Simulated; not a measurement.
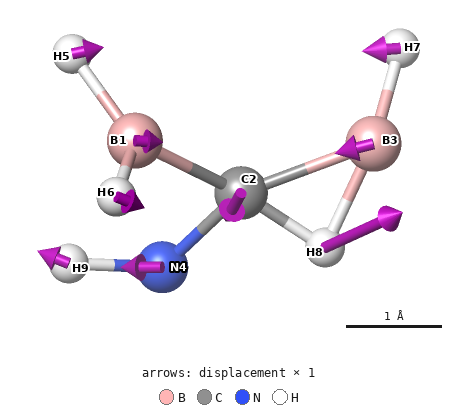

A relaxation of CH₅B₂N. The starting structure is drawn; purple arrows show the displacements, at their true length. The two geometries are superimposed by the best rigid fit.

The picture is a ball-and-stick view, seen at a tilt.

It is one of the separated reactants of a reaction.

Method: RKS PBE-D4/def2-SVP. (force threshold 0.03 eV/Å; at most 250 steps)

### Atoms of which element are displaced furthest, and by how much?

Hydrogen: up to 1.31 Å, against 0.61 Å for carbon.

### What happened in the run?

The largest move after the best rigid fit is that of H8, 1.31 Å. Largest moves by element: H 1.31 Å, C 0.61 Å, N 0.49 Å, B 0.43 Å. Some distances before and after: C2–H8 1.060 → 2.295 Å, B1–B3 2.656 → 1.966 Å, B1–C2 1.572 → 1.721 Å, C2–N4 1.270 → 1.243 Å. Bonds break, among them: C2–H8 (1.06 → 2.30 Å). Bond angles that change, for instance: C2–B3–H8 44.7° → 117.5°, B1–C2–B3 120.3° → 75.7°, B3–C2–N4 148.6° → 167.0°. Over 19 accepted moves (21 points after the start) the energy falls by 97.5 kcal/mol. Largest force component: 5 eV/Å at the start, 0.02 eV/Å at the end. The line search rejected the trial steps at points 13, 17 of the run. Cost: 26 s on 2 threads of Arm Neoverse V2 (shared host).
